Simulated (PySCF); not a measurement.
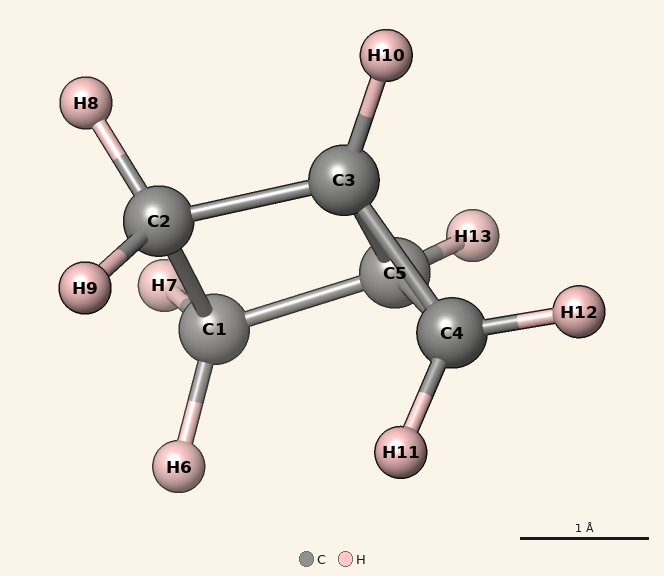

Orthographic view. Atoms fade into the background with distance from the viewer. Geometry: a frame of a GFN2-xTB molecular-dynamics simulation, not a minimum.

Give the geometry as a Z-matrix, atoms in numerical order, with these reference atoms: 2 to 1; 3 to 2, 1; 4 to 3, 2, 1; 5 to 3, 4, 1; 6 to 1, 5, 3; 7 to 1, 6, 2; 8 to 2, 3, 4; 9 to 2, 8, 3; 10 to 3, 4, 5; 11 to 4, 3, 10; 12 to 4, 11, 3; 13 to 5, 3, 10.

```
C  
C    1   1.572
C    2   1.505   1    87.4
C    3   1.474   2   113.2   1   -55.2
C    3   1.483   4    60.4   1   -41.5
H    1   1.115   5   120.9   3  -114.4
H    1   1.113   6   105.1   2  -128.0
H    2   1.120   3   110.4   4  -170.1
H    2   1.131   8   106.8   3   131.6
H    3   1.097   4   121.9   5  -120.1
H    4   1.112   3   120.6  10   129.6
H    4   1.051  11   111.7   3   141.5
H    5   1.061   3   131.1  10    -5.8
```

Cost: the PBE0/pcSseg-1 NMR shielding run behind this (13 atoms in its input) needed 41 s of wall time on one thread (processor not recorded).
